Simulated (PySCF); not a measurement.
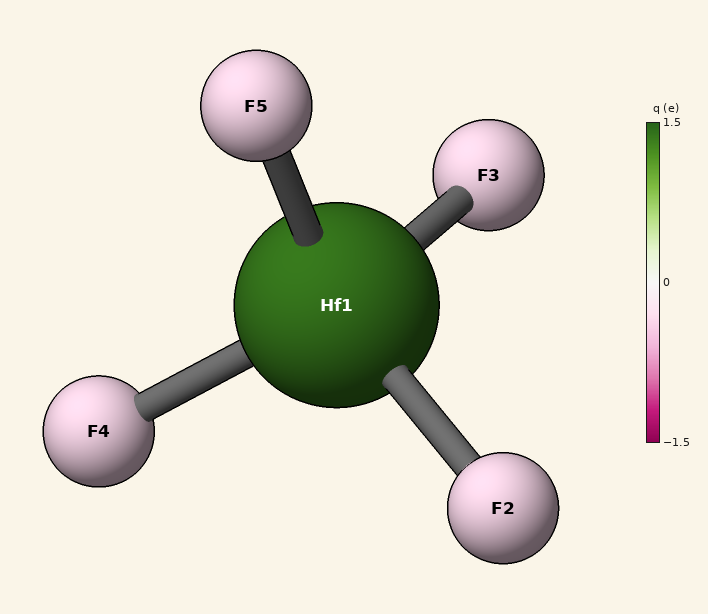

Atoms are coloured by their Mulliken charges. The species is neutral and a spin singlet. The computed structure is the end point of a B3LYP/def2-SVP with core potentials optimisation. Properties computed with RKS-based B3LYP, Hf def2-SVP with ECP60, F def2-SVP; scalar-relativistic core potentials; density fitting (PySCF 2.14.0).

Give the Mulliken charges atom by atom.

| atom | value (e) |
| --- | --- |
| Hf1 | 1.38 |
| F2 | −0.35 |
| F3 | −0.35 |
| F4 | −0.35 |
| F5 | −0.35 |

Mulliken values depend strongly on the basis set and can even reverse the polarity of a bond. The search tried a few shapes and spins; others may lie lower.

Timing: the PySCF run behind this (5 atoms in its input) needed 16 s of wall time on 2 threads of AMD EPYC 9R45 (Zen 5). The host was shared with other jobs.
